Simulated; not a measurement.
# Ir(111): molecular dynamics

The plan is to see how the atoms of the slab or sheet move when hot. The start is relaxed first. Runs: 300 steps of 3 fs under a Nosé-Hoover thermostat at 300 K; 300 steps of 3 fs under a Langevin thermostat at 450 K. The slab cell is 2×2, 4 layers thick.

All numbers below are computed with an electronic-structure code (DFT PBE, plane waves, PAW, scalar-relativistic, no spin polarisation).

## (1) Starting point

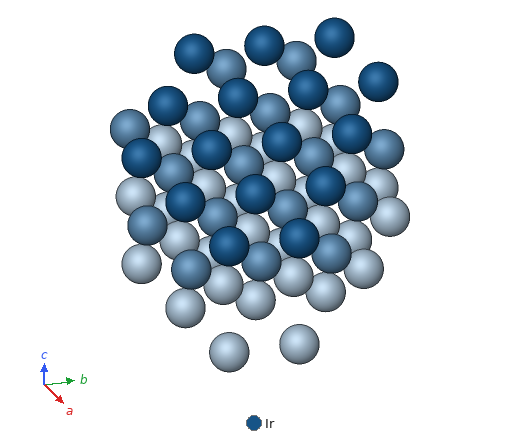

Start, viewed from above, slightly tilted; iridium blue. Each atom of the cell is drawn once, with copies of the slab's atoms added to fill out the patch; deeper layers are paler.

Coordinates:

```
Ir
1.0
     5.43058    0.00000    0.00000
     2.71529    4.70302    0.00000
     0.00000    0.00000   19.65107
Ir
16
Direct
  0.00000 0.00000 0.05089
  0.50000 0.00000 0.05089
  0.00000 0.50000 0.05089
  0.50000 0.50000 0.05089
  0.16667 0.16667 0.16371
  0.66667 0.16667 0.16371
  0.16667 0.66667 0.16371
  0.66667 0.66667 0.16371
  0.83333 0.33333 0.27653
  0.33333 0.33333 0.27653
  0.83333 0.83333 0.27653
  0.33333 0.83333 0.27653
  0.00000 0.00000 0.38935
  0.50000 0.00000 0.38935
  0.00000 0.50000 0.38935
  0.50000 0.50000 0.38935
```

## (2) Relaxing the start

Contents of input.yaml:

```yaml
crystal:
  lattice:
    - [5.43058, 0.0, 0.0]
    - [2.71529, 4.70302, 0.0]
    - [0.0, 0.0, 19.651075]
  atoms:
    - { symbol: Ir, position: [0.0, 0.0, 0.0508878] }
    - { symbol: Ir, position: [0.5, 0.0, 0.0508878] }
    - { symbol: Ir, position: [0.0, 0.5, 0.0508878] }
    - { symbol: Ir, position: [0.5, 0.5, 0.0508878] }
    - { symbol: Ir, position: [0.1666667, 0.1666667, 0.1637073] }
    - { symbol: Ir, position: [0.6666667, 0.1666667, 0.1637073] }
    - { symbol: Ir, position: [0.1666667, 0.6666667, 0.1637073] }
    - { symbol: Ir, position: [0.6666667, 0.6666667, 0.1637073] }
    - { symbol: Ir, position: [-0.1666667, 0.3333333, 0.2765269] }
    - { symbol: Ir, position: [0.3333333, 0.3333333, 0.2765269] }
    - { symbol: Ir, position: [-0.1666667, 0.8333333, 0.2765269] }
    - { symbol: Ir, position: [0.3333333, 0.8333333, 0.2765269] }
    - { symbol: Ir, position: [0.0, 0.0, 0.3893464] }
    - { symbol: Ir, position: [0.5, 0.0, 0.3893464] }
    - { symbol: Ir, position: [0.0, 0.5, 0.3893464] }
    - { symbol: Ir, position: [0.5, 0.5, 0.3893464] }
basis:
  ecutwfc: 420.0
kpoints:
  mp_grid: { grid: [3, 3, 1] }
hamiltonian:
  xc: pbe
  pseudopotentials: { kind: paw, paw: { folder: soft_1 } }
scf:
  occupations: { method: fermi_dirac, width: 0.05 }
  lower_state_search: "off"
relax:
  f_tol: 0.08
  max_steps: 25
  adjacent_minimum: "off"
  constraints: [{ sites: [0, 1, 2, 3] }]
```

On the command line:

```bash
$ dft run input.yaml --threads 4 --pin off --max-ram 10240MiB --backend cpu --events-out ev --progress --plain --runs-dir out
```

The program printed:

```text
Warning: crystal.symmetry: narrowed to the stabiliser of the relax constraints — unitary ops 48 → 24; lowered at sites 0, 1, 2, 3, 12, 13, 14, 15 (the operations that carried what is held of a site onto what its image site leaves free; the constrained walk keeps no symmetry that its constraints do not admit)
Warning: RAYON_NUM_THREADS=4 ignored (pool sized by the plan → 4); use --threads N
Engine: dft, x86_64-unknown-linux-gnu
Pseudopotentials: kind: paw
Pseudopotential: Ir, paw, valence charge 17, recommended cutoff 420 eV (normal), <dir>
Functional definition: PBE
  parameter kappa = 0.804
  parameter beta = 0.06672455060314922
  exchange = pbe_x(kappa = kappa, mu = beta*pi^2/3)
  correlation = pbe_c(beta = beta)
Crystal: 16 atoms, lattice volume = 501.891 Å³
Basis set: ecut = 420 eV, 9779 PW (Γ), exchange–correlation on 80×80×270 points (8 copies of the dense FFT grid, shifted against one another)
Bands: 164, of which v1, the nominal top of the filled ones, is band 136 counted from 1 (135 counted from 0)
Symmetry: 24 space group operations
k-points: 3 of 9 (time reversal used)
Non-local potential: Ir, projectors of the file, l = 0: 3, l = 1: 2, l = 2: 2, l = 3: 1
PAW form: soft (Blöchl's): semilocal exchange-correlation on the pseudo side does not see the compensation charge
PAW one-centre angular grid: Ir, 590 points (default); XC on 64 Gauss nodes
Initial density: superposition of atomic densities (neutral atoms: chi_scale 0, normalization atom)
Initial wavefunctions: pseudopotential atomic-orbital guess
Functional: x = pbe(κ = 0.804, μ = 0.2195149727645171), c = pbe(β = 0.06672455060314922)
iter 1 solved again at ethr=2.55e-3 eV; its pass at ethr=3.10e-3 eV (dr2=6.94e0 eV) is discarded
SCF iter   1: F=—  HF=-190983.333982 eV  |F-HF|=—  |Δ(HF+E_count)|=         —  Δρ=3.14e-2  dr2=6.97e0  ethr=2.55e-3  ⟨swp⟩=2.3  Hψ=2613  notcnv=0
preconditioner: auto → LDOS  [metal: Δε(μ)=0.128 eV  Ē_g=6.385 eV  σ=0.050 eV  W_gap=0.46  n_scr=122 (ndim 8)  ℏωp=19.9 eV  f_vac=0.477  D(μ)=20.59/eV (n_scr^D=178)  β→1.0]
SCF iter   2: F=—  HF=-190983.475547 eV  |F-HF|=—  |Δ(HF+E_count)|=   1.42e-1  Δρ=2.58e-2  dr2=8.09e0  ethr=2.55e-3  ⟨swp⟩=4.7  Hψ=1097  notcnv=0
SCF iter   3: F=—  HF=-190981.596414 eV  |F-HF|=—  |Δ(HF+E_count)|=    1.88e0  Δρ=4.16e-3  dr2=2.09e-1  ethr=2.55e-3  ⟨swp⟩=4.0  Hψ=1190  notcnv=0  defer=19
SCF iter   4: F=—  HF=-190981.578821 eV  |F-HF|=—  |Δ(HF+E_count)|=   1.76e-2  Δρ=1.91e-3  dr2=2.86e-2  ethr=7.68e-5  ⟨swp⟩=2.0  Hψ=921  notcnv=0  defer=19
SCF iter   5: F=—  HF=-190981.573673 eV  |F-HF|=—  |Δ(HF+E_count)|=   5.15e-3  Δρ=5.29e-4  dr2=1.52e-3  ethr=1.05e-5  ⟨swp⟩=3.3  Hψ=1133  notcnv=0  defer=19
SCF iter   6: F=—  HF=-190981.573799 eV  |F-HF|=—  |Δ(HF+E_count)|=   1.26e-4  Δρ=1.90e-4  dr2=1.31e-4  ethr=5.57e-7  ⟨swp⟩=2.0  Hψ=770  notcnv=0  defer=19
SCF iter   7: F=—  HF=-190981.573922 eV  |F-HF|=—  |Δ(HF+E_count)|=   1.22e-4  Δρ=5.38e-5  dr2=2.90e-5  ethr=4.82e-8  ⟨swp⟩=2.3  Hψ=709  notcnv=0  defer=19
SCF iter   8: F=-190981.573933 eV  HF=-190981.573934 eV  |F-HF|=8.20e-7  |Δ(HF+E_count)|=   1.27e-5  Δρ=2.32e-5  dr2=3.56e-6  ethr=1.06e-8  ⟨swp⟩=4.0  Hψ=1221  notcnv=0
SCF 1 converged in 8 iterations: F = -190981.573933 eV  dr2 = 3.56e-6
relax step   1: F+E_penalty+E_count = -190981.57393344 eV  Δ(F+E_penalty+E_count) = +0.000e0 eV  max|allowed force component| = 1.162e-1 eV/Å  Δτ_max = 0.0000 Å  (8 SCF iters, dr2 threshold 1.00e-4 eV, accepted)
Initial density: handed on by an earlier stage of this run
Initial wavefunctions: those handed on with the density
iter 1 solved again at ethr=3.30e-4 eV; its pass at ethr=3.10e-3 eV (dr2=8.98e-1 eV) is discarded
SCF iter   1: F=—  HF=-190981.576806 eV  |F-HF|=—  |Δ(HF+E_count)|=         —  Δρ=5.24e-3  dr2=8.41e-1  ethr=3.30e-4  ⟨swp⟩=2.0  Hψ=1747  notcnv=0  defer=27
preconditioner: auto → LDOS  [metal: Δε(μ)=0.084 eV  Ē_g=6.263 eV  σ=0.050 eV  W_gap=0.35  n_scr=122 (ndim 8)  ℏωp=19.9 eV  f_vac=0.487  D(μ)=19.25/eV (n_scr^D=148)  β→1.0]
SCF iter   2: F=—  HF=-190981.563707 eV  |F-HF|=—  |Δ(HF+E_count)|=   1.31e-2  Δρ=1.68e-3  dr2=3.04e-2  ethr=3.09e-4  ⟨swp⟩=2.0  Hψ=592  notcnv=0  defer=27
SCF iter   3: F=—  HF=-190981.562235 eV  |F-HF|=—  |Δ(HF+E_count)|=   1.47e-3  Δρ=6.14e-4  dr2=5.67e-3  ethr=1.12e-5  ⟨swp⟩=3.0  Hψ=829  notcnv=0  defer=29
SCF iter   4: F=—  HF=-190981.561339 eV  |F-HF|=—  |Δ(HF+E_count)|=   8.96e-4  Δρ=1.48e-4  dr2=7.83e-4  ethr=2.08e-6  ⟨swp⟩=2.7  Hψ=804  notcnv=0  defer=29
SCF iter   5: F=—  HF=-190981.561356 eV  |F-HF|=—  |Δ(HF+E_count)|=   1.73e-5  Δρ=4.85e-5  dr2=3.34e-5  ethr=2.88e-7  ⟨swp⟩=2.3  Hψ=670  notcnv=0  defer=29
SCF iter   6: F=—  HF=-190981.562117 eV  |F-HF|=—  |Δ(HF+E_count)|=   7.61e-4  Δρ=1.74e-5  dr2=2.84e-6  ethr=1.23e-8  ⟨swp⟩=2.3  Hψ=714  notcnv=0  defer=31
SCF iter   7: F=—  HF=-190981.562118 eV  |F-HF|=—  |Δ(HF+E_count)|=   1.27e-6  Δρ=5.01e-6  dr2=1.77e-7  ethr=1.04e-9  ⟨swp⟩=2.7  Hψ=755  notcnv=0  defer=31
SCF iter   8: F=-190981.562118 eV  HF=-190981.562118 eV  |F-HF|=1.98e-8  |Δ(HF+E_count)|=   1.44e-7  Δρ=1.61e-6  dr2=2.51e-8  ethr=3.68e-11  ⟨swp⟩=5.0  Hψ=1774  notcnv=0
SCF 2 converged in 8 iterations: F = -190981.562118 eV  dr2 = 2.51e-8
relax step   2: F+E_penalty+E_count = -190981.56211816 eV  Δ(F+E_penalty+E_count) = +1.182e-2 eV  max|allowed force component| = 1.972e-1 eV/Å  Δτ_max = 0.0746 Å  (8 SCF iters, rejected (line search))
SCF iter   1: F=—  HF=-190981.591292 eV  |F-HF|=—  |Δ(HF+E_count)|=         —  Δρ=3.22e-3  dr2=2.96e-1  ethr=1.12e-3  ⟨swp⟩=3.7  Hψ=927  notcnv=0  defer=31
preconditioner: auto → LDOS  [metal: Δε(μ)=0.181 eV  Ē_g=6.191 eV  σ=0.050 eV  W_gap=0.49  n_scr=122 (ndim 8)  ℏωp=19.9 eV  f_vac=0.483  D(μ)=20.44/eV (n_scr^D=178)  β→1.0]
SCF iter   2: F=—  HF=-190981.583053 eV  |F-HF|=—  |Δ(HF+E_count)|=   8.24e-3  Δρ=8.50e-4  dr2=5.78e-3  ethr=1.09e-4  ⟨swp⟩=3.0  Hψ=766  notcnv=0  defer=25
SCF iter   3: F=—  HF=-190981.582985 eV  |F-HF|=—  |Δ(HF+E_count)|=   6.80e-5  Δρ=4.48e-4  dr2=2.83e-3  ethr=2.13e-6  ⟨swp⟩=2.7  Hψ=947  notcnv=0  defer=25
SCF iter   4: F=—  HF=-190981.582361 eV  |F-HF|=—  |Δ(HF+E_count)|=   6.24e-4  Δρ=9.83e-5  dr2=1.04e-4  ethr=1.04e-6  ⟨swp⟩=2.3  Hψ=744  notcnv=0  defer=25
SCF iter   5: F=—  HF=-190981.582322 eV  |F-HF|=—  |Δ(HF+E_count)|=   3.86e-5  Δρ=3.06e-5  dr2=1.96e-5  ethr=3.84e-8  ⟨swp⟩=2.7  Hψ=899  notcnv=0  defer=25
SCF iter   6: F=—  HF=-190981.583213 eV  |F-HF|=—  |Δ(HF+E_count)|=   8.91e-4  Δρ=1.17e-5  dr2=1.01e-6  ethr=7.19e-9  ⟨swp⟩=2.0  Hψ=651  notcnv=0  defer=25
SCF iter   7: F=—  HF=-190981.583214 eV  |F-HF|=—  |Δ(HF+E_count)|=   5.06e-7  Δρ=4.81e-6  dr2=2.04e-7  ethr=3.68e-11  ⟨swp⟩=6.0  Hψ=2107  notcnv=0
SCF iter   8: F=-190981.583214 eV  HF=-190981.583214 eV  |F-HF|=3.93e-8  |Δ(HF+E_count)|=   1.21e-7  Δρ=1.57e-6  dr2=1.64e-8  ethr=3.68e-11  ⟨swp⟩=5.0  Hψ=1689  notcnv=0
SCF 3 converged in 8 iterations: F = -190981.583214 eV  dr2 = 1.64e-8
relax step   3: F+E_penalty+E_count = -190981.58321402 eV  Δ(F+E_penalty+E_count) = -9.281e-3 eV  max|allowed force component| = 1.745e-2 eV/Å  Δτ_max = 0.0290 Å  (8 SCF iters, accepted)
SCF converged after 8 iterations
Free energy (F): -190981.583214 eV
Harris-Foulkes:  -190981.583214 eV  (|F-HF|=3.93e-8)
Internal energy: -190981.411164 eV  (E = F + TS)
E sigma→0 (E₀):  -190981.497189 eV
Entropy (-TS):   -0.172050 eV (-10.753 meV/atom)
Fermi energy:    8.644689 eV
--- Per-component energies (eV) ---
  E_band       = -5892.520943
  E_kinetic    = 8623.104744
  E_local      = -286746.332360  (includes V_loc(G=0)·N_el)
  E_nonlocal   = 3041.663317
  E_hartree    = 138885.068135
  E_xc         = -3672.938549
  E_vxc        = -4091.849091  (∫ρ·V_xc dr)
  E_paw        = -148242.804006  (= ΣΔE_a)
  E_vpaw       = -4489.262897  (= ΣTr[D̂ρ^β])
  E_aug_tail   = 0.005575  (compensation charges beyond the density's cutoff)
  E_ewald      = 97130.821981
  E_smearing   = -0.172050  (= −TS)
  E_closure    = -0.000000  (closes the sum)
  Σ components = -190981.583214   (vs F -190981.583214, Δ=0.00e0)
--- Forces (eV/Å), atoms counted from 1 ---
  atom   1  Ir     0.00000000    -0.00000000    -0.01294038
  atom   2  Ir    -0.00000000    -0.00000000    -0.01294038
  atom   3  Ir     0.00000000    -0.00000000    -0.01294038
  atom   4  Ir     0.00000000    -0.00000000    -0.01294038
  atom   5  Ir     0.00000000    -0.00000000     0.01591287
  atom   6  Ir    -0.00000000    -0.00000000     0.01591287
  atom   7  Ir     0.00000000    -0.00000000     0.01591287
  atom   8  Ir    -0.00000000    -0.00000000     0.01591287
  atom   9  Ir     0.00000000     0.00000000    -0.01745475
  atom  10  Ir     0.00000000     0.00000000    -0.01745475
  atom  11  Ir    -0.00000000     0.00000000    -0.01745475
  atom  12  Ir    -0.00000000     0.00000000    -0.01745475
  atom  13  Ir     0.00000000     0.00000000     0.01447028
  atom  14  Ir     0.00000000     0.00000000     0.01447028
  atom  15  Ir     0.00000000     0.00000000     0.01447028
  atom  16  Ir     0.00000000     0.00000000     0.01447028
  max |Σ_I F_I| component: 4.79e-5 eV/Å
--- Relaxed structure (3 steps of the walk, 2 accepted, 0 SCFs on fresh bases) ---
  F+E_penalty+E_count = -190981.58321402 eV   max|allowed force component| = 1.745e-2 eV/Å
  atoms:
    - { symbol: Ir, position: [0.0, 0.0, 0.0508878] }
    - { symbol: Ir, position: [0.5, 0.0, 0.0508878] }
    - { symbol: Ir, position: [0.0, 0.5, 0.0508878] }
    - { symbol: Ir, position: [0.5, 0.5, 0.0508878] }
    - { symbol: Ir, position: [0.1666666666666667, 0.16666666666666669, 0.1634913438137152] }
    - { symbol: Ir, position: [0.6666666666666667, 0.16666666666666669, 0.1634913438137152] }
    - { symbol: Ir, position: [0.16666666666666669, 0.6666666666666666, 0.1634913438137152] }
    - { symbol: Ir, position: [0.6666666666666667, 0.6666666666666666, 0.1634913438137152] }
    - { symbol: Ir, position: [-0.16666666666666669, 0.3333333333333333, 0.2752779731494821] }
    - { symbol: Ir, position: [0.33333333333333337, 0.3333333333333333, 0.2752779731494821] }
    - { symbol: Ir, position: [-0.1666666666666667, 0.8333333333333334, 0.2752779731494821] }
    - { symbol: Ir, position: [0.3333333333333333, 0.8333333333333334, 0.2752779731494821] }
    - { symbol: Ir, position: [-3.946659280264851e-19, 1.3650306227362478e-34, 0.3878728307310088] }
    - { symbol: Ir, position: [0.5, 1.774539809557122e-34, 0.3878728307310088] }
    - { symbol: Ir, position: [0.0, 0.5, 0.3878728307310088] }
    - { symbol: Ir, position: [0.5, 0.5, 0.3878728307310088] }
```

It took 8.8 s on 4 threads of Intel Xeon Platinum 8559C (Emerald Rapids), shared host; peak memory 1.3 GiB.

Step by step:

```tsv
step	energy from step 1 (eV/cell)	largest force component (eV/Å)
1	0.0000	0.1162
2x	0.0118	0.1972
3	-0.0093	0.0175
```

Step 1 is the start. 1 step was tried and not accepted (2; marked x where the table lists them). 4 atoms are held fixed.

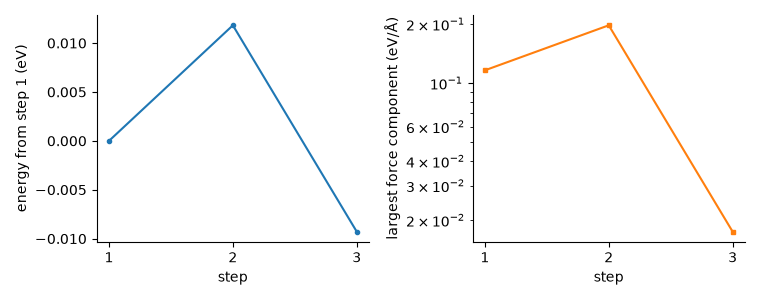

Energy and largest force along the relaxation.

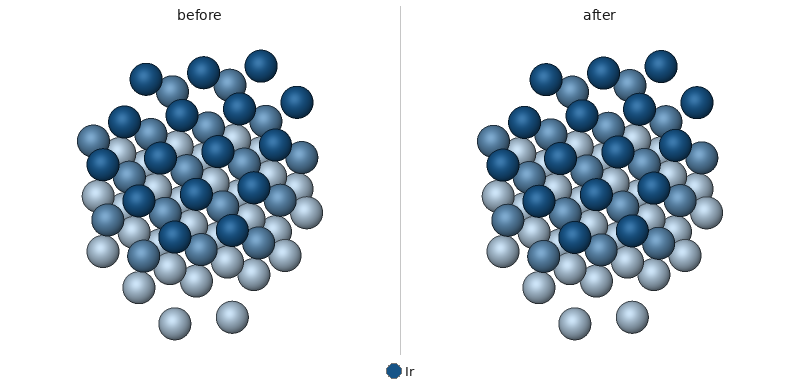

The structure before (left) and after (right), drawn at the same scale. Each atom of the cell is drawn once, with copies of the slab's atoms added to fill out the patch; deeper layers are paler.

The largest move, 0.03 Å, is shared by several atoms, Ir16 among them.

## (3) Run 1

300 steps of 3 fs under a Nosé-Hoover thermostat at 300 K, from the relaxed start.

Contents of input.yaml:

```yaml
crystal:
  lattice:
    - [5.43058, 0.0, 0.0]
    - [2.71529, 4.70302, 0.0]
    - [0.0, 0.0, 19.651075]
  atoms:
    - { symbol: Ir, position: [0.0, 0.0, 0.0508878] }
    - { symbol: Ir, position: [0.49999999, 0.0, 0.0508878] }
    - { symbol: Ir, position: [-1.0e-08, 0.50000001, 0.0508878] }
    - { symbol: Ir, position: [0.49999997, 0.50000001, 0.0508878] }
    - { symbol: Ir, position: [0.16666666, 0.16666667, 0.16349134] }
    - { symbol: Ir, position: [0.66666665, 0.16666667, 0.16349134] }
    - { symbol: Ir, position: [0.16666665, 0.66666668, 0.16349134] }
    - { symbol: Ir, position: [0.66666663, 0.66666668, 0.16349134] }
    - { symbol: Ir, position: [-0.16666667, 0.33333334, 0.27527797] }
    - { symbol: Ir, position: [0.33333332, 0.33333334, 0.27527797] }
    - { symbol: Ir, position: [-0.16666668, 0.83333335, 0.27527797] }
    - { symbol: Ir, position: [0.3333333, 0.83333335, 0.27527797] }
    - { symbol: Ir, position: [0.0, 0.0, 0.38787283] }
    - { symbol: Ir, position: [0.49999999, 0.0, 0.38787283] }
    - { symbol: Ir, position: [-1.0e-08, 0.50000001, 0.38787283] }
    - { symbol: Ir, position: [0.49999997, 0.50000001, 0.38787283] }
basis:
  ecutwfc: 420.0
kpoints:
  mp_grid: { grid: [3, 3, 1] }
hamiltonian:
  xc: pbe
  pseudopotentials: { kind: paw, paw: { folder: soft_1 } }
scf:
  occupations: { method: fermi_dirac, width: 0.05 }
  lower_state_search: "off"
md:
  timestep: 3
  n_steps: 300
  ensemble: nvt_nose_hoover
  temperature: 300.0
  initial_velocities: maxwell_boltzmann
  seed: 849937
  nose_hoover: { tau: 200.0, chain_length: 3 }
  constraints: [{ sites: [0, 1, 2, 3] }]
```

On the command line:

```bash
$ dft run input.yaml --threads 4 --pin off --max-ram 10240MiB --backend cpu --events-out ev --progress --plain --runs-dir out
```

The program printed (excerpt; [...] marks lines left out):

```text
Warning: md: disabling space-group detection — thermal motion breaks the input geometry's symmetry, so no spatial operation reduces the k-mesh or symmetrises the density; time reversal is kept, so that k and −k are solved as one point where they differ and the mesh holds both, and exact [...]
Warning: RAYON_NUM_THREADS=4 ignored (pool sized by the plan → 4); use --threads N
[...]
[... 3 set-up lines as earlier in the session ...]
[...]
Crystal: 16 atoms, lattice volume = 501.891 Å³
[...]
md step    27: t =    81.00 fs  T =   166.2 K  F+E_penalty+E_count = -190981.36426158 eV  E_kin = 0.257745 eV  conserved = -190981.11767668 eV  (3 SCF iters)
[...]
md step    36: t =   108.00 fs  T =   148.7 K  F+E_penalty+E_count = -190981.32093306 eV  E_kin = 0.230725 eV  conserved = -190981.11751558 eV  (3 SCF iters)
md step    37: t =   111.00 fs  T =   139.4 K  F+E_penalty+E_count = -190981.30459195 eV  E_kin = 0.216208 eV  conserved = -190981.11745930 eV  (3 SCF iters)
md step    38: t =   114.00 fs  T =   130.1 K  F+E_penalty+E_count = -190981.28848607 eV  E_kin = 0.201866 eV  conserved = -190981.11740419 eV  (3 SCF iters)
```

## (4) The output, continued: dynamics from the start

The log, continued (excerpt; [...] marks lines left out):

```text
md step    39: t =   117.00 fs  T =   121.6 K  F+E_penalty+E_count = -190981.27347692 eV  E_kin = 0.188556 eV  conserved = -190981.11735353 eV  (2 SCF iters)
[...]
md step    59: t =   177.00 fs  T =   177.2 K  F+E_penalty+E_count = -190981.31197526 eV  E_kin = 0.274921 eV  conserved = -190981.11751130 eV  (3 SCF iters)
[...]
  atom   4  Ir    -0.02618175    -0.09204342     0.50895356
  atom   5  Ir    -0.74898434    -0.01444454    -0.15439721
  atom   6  Ir     0.00009118    -0.56848711    -0.33460712
  atom   7  Ir     1.04292588     0.56280438    -0.65371562
  atom   8  Ir    -0.24562617     0.42928712     0.61199672
[...]
--- MD trajectory: 300 steps, t = 0.0 → 900.0 fs ---
  final state: T = 468.6 K   F+E_penalty+E_count = -190981.22495828 eV   E_kin = 0.726816 eV
  conserved energy: peak-to-peak 1.331e-3 eV (8.319e-5 eV/atom) over 900.0 fs
```

It took 18 min on 4 threads of Intel Xeon Platinum 8559C (Emerald Rapids), shared host; peak memory 2.1 GiB.

## (5) The trajectory

One step in 22; energies are changes from step 0; msd is the mean square displacement from the start, of the atoms that may move:

```tsv
time (fs)	T (K)	potential energy change (meV/atom)	conserved energy change (meV/atom)	msd Ir (Å²)
0.0	300	0.0	0.00	0.000
66.0	115	18.3	0.03	0.007
132.0	104	21.6	0.04	0.010
198.0	155	20.4	0.04	0.008
264.0	254	15.4	0.03	0.006
330.0	288	15.0	0.01	0.012
396.0	177	27.5	0.04	0.018
462.0	173	31.6	0.06	0.014
528.0	311	22.5	0.05	0.007
594.0	307	27.0	0.04	0.009
660.0	407	20.5	0.02	0.013
726.0	243	38.6	0.06	0.019
792.0	342	32.5	0.06	0.014
858.0	344	34.0	0.07	0.014
900.0	469	22.4	0.04	0.015
```

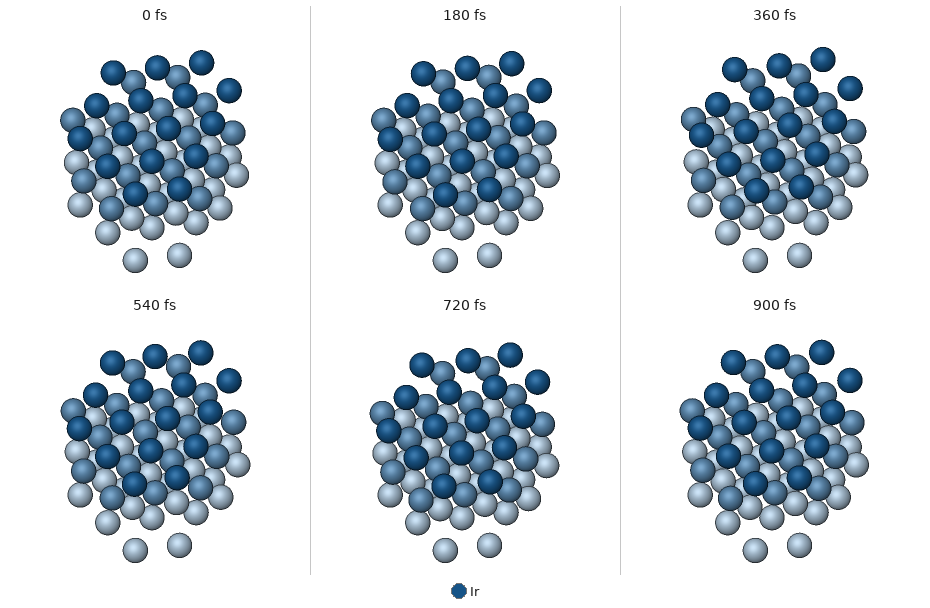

Six frames of the run, seen from above, slightly tilted. Each atom of the cell is drawn once, with copies of the slab's atoms added to fill out the patch; deeper layers are paler. Atoms are followed across the cell's faces.

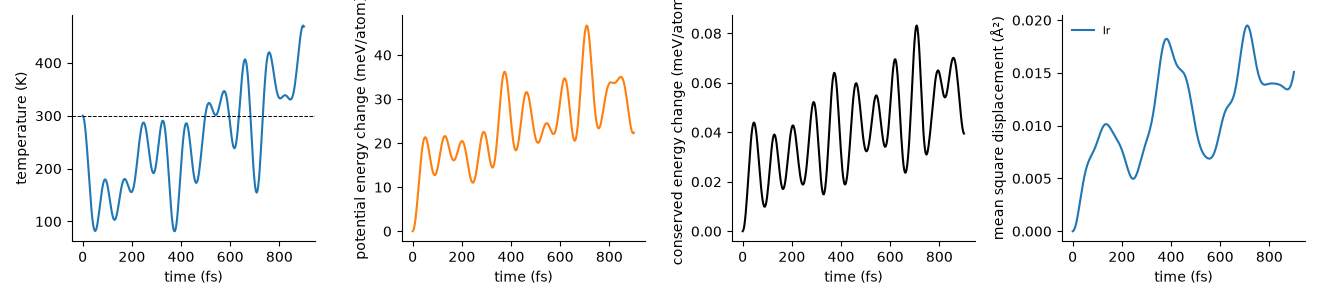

Traces against time; each panel has its own scale. The dashed line is the set temperature.

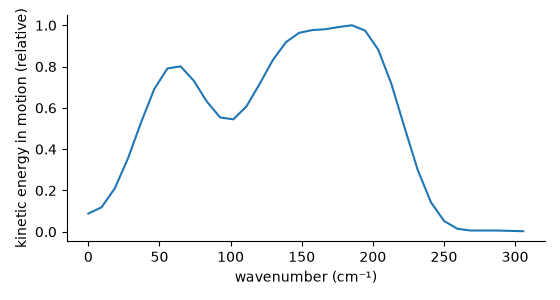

Power spectrum of the mass-weighted velocities; a run of 900 fs resolves no finer than about 74 cm⁻¹.

Maxima of the velocity power spectrum (cm⁻¹, relative height; resolution about 74 cm⁻¹): 60 (80), 190 (100).

(Part 1 of 2 ends here.)
